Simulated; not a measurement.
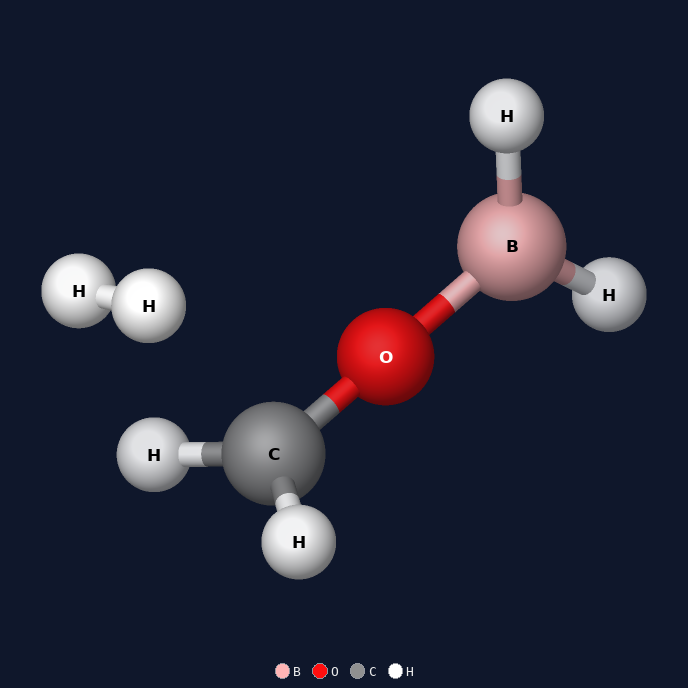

Ball-and-stick drawing of a structure. Every bond is drawn as one stick, whatever its order.

State: charge +1, singlet. Computed geometry: PBE-D4/def2-SVP optimisation. No frequency run is at hand to confirm it as a minimum.

What does the picture show?

The species is CH6BO(+). Judged by distances it falls into 2 fragments: CH4BO, H2. Coordination: 1 B trigonal planar; 1 O linear; 1 C trigonal planar.

Cost: the calculation behind this (9 atoms in its input) took 30 s (wall time) on 2 threads of Arm Neoverse V2. The host was shared, so the time is rough. The program was a development build.
